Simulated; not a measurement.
# States layer by layer in Sr/Rh(100)

The density of states of Sr/Rh(100), projected onto the atoms of each layer (RPBE, 6 × 6 k-points in the plane). Symbols along the top name the layers, the dashed line is the Fermi level. The brightest or darkest 1 % of values share one colour.

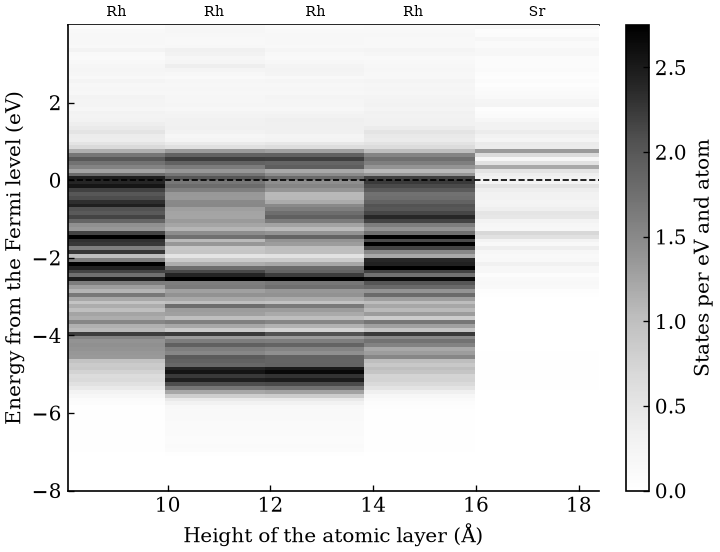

Within 1 eV of the Fermi level the Rh layer at 9.0 Å has the most states, 1.86 per eV and atom, and the Sr layer at 17.2 Å (one atom a cell, where full layers have four) the fewest, 0.48. There is one Sr atom to 28.9 Å² of surface. Sr sits on the upper face alone, at bridge sites; whether it would rather sit elsewhere isn't told here. The lower face is bare.

Unless a measurement is named, the values are calculated.

Measured cost: 8.2 min on 4 threads of Arm Neoverse V2, shared host (relaxation of atoms and DOS, RPBE, SrRh16, 17 atoms, k-mesh 6×6×1, cutoff 420 eV).
